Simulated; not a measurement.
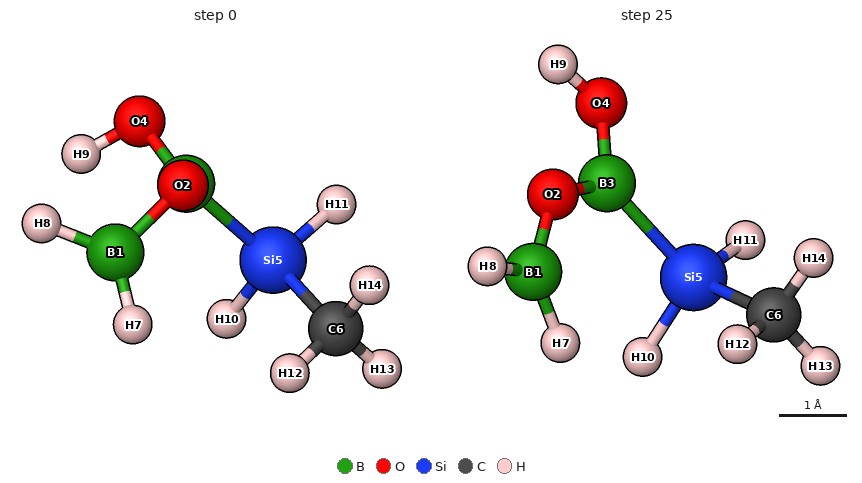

The structure of CH$_{8}$B$_{2}$O$_{2}$Si before (left) and after (right) a relaxation, at one scale.

Style: ball-and-stick. Shown from a free direction.

The run was meant to prepare an end point of a later path (hydrogen shift) calculation, from a guessed geometry; whether the relaxed structure still is that end point isn't judged here.

Computed with an electronic-structure code, RKS revPBE-D4/def2-SVP. Set-up: no spin polarisation; force threshold 0.02 eV/Å; at most 50 steps.

### Describe what moved and what it gained.

The atom that moves furthest after the best rigid fit is H9 (1.60 Å). By element the largest moves are H 1.60 Å, O 1.07 Å, B 0.41 Å, Si 0.31 Å, C 0.27 Å. Some distances before and after: B1–O2 1.467 → 1.368 Å, B1–H7 1.136 → 1.221 Å, Si5–H10 1.443 → 1.510 Å, B3–Si5 1.981 → 2.047 Å. Bond angles that change, for instance: B1–O2–B3 104.5° → 127.9°, B3–O4–H9 100.9° → 110.9°, O2–B3–O4 124.0° → 116.5°. Among other motions, groups turn about B1–O2 by about 95°, B3–O4 by about 85°, O2–B3 by about 75°. After 24 accepted moves (25 points after the start) the energy has fallen by 45.6 kcal/mol. Largest force component: 3.9 eV/Å at the start, 0.012 eV/Å at the end. The line search rejected the trial step at point 22 of the run, counted from 0. Cost: 51 s on 2 threads of Intel(R) Xeon(R) Platinum 8488C (Sapphire Rapids) (shared host), peak memory 0.19 GiB.
